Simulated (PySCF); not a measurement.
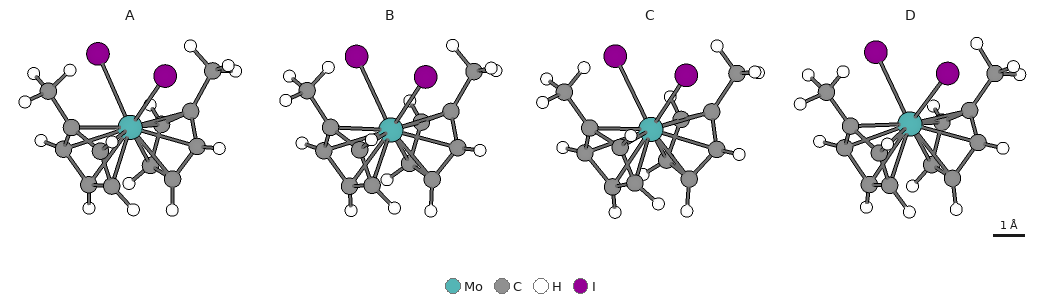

4 geometries from one relaxation of C$_{12}$H$_{14}$I$_{2}$Mo, in shuffled order. A ball-and-stick model, seen at a tilt.

The start comes from GFN2-xTB. Its atoms were then displaced at random by about 0.03 Å.

All numbers below come from PySCF, PBE0-D3(BJ)/def2-SVP geometry optimisation, gas phase. 

**Put them in the order of the run, from the start to the converged end.**

D, A, B, C. They are steps 0, 3, 13, 25, at +1.900 eV, +0.114 eV, +0.018 eV relative to the last. Over 25 geometry steps the energy falls by 1.900 eV. The atom that moves furthest after the best rigid fit is an H atom (0.49 Å). Largest moves by element: H 0.49 Å, C 0.27 Å, Mo 0.18 Å, I 0.13 Å. Among the contacts that change: C–Mo 2.476 → 2.325 Å, C–Mo 2.365 → 2.247 Å, C–Mo 2.427 → 2.325 Å, C–C 1.518 → 1.421 Å. Bond angles that change, for instance: Mo–C–H 134.8° → 122.4°, Mo–C–H 132.4° → 121.3°, H–C–H 98.4° → 108.9°.

The PBE0-D3(BJ)/def2-SVP geometry optimisation behind this (29 atoms in its input) took 18 min (wall time) on 2 threads of AMD EPYC 9R45, with a peak memory of 3.6 GiB. The host was shared, so the time is rough.
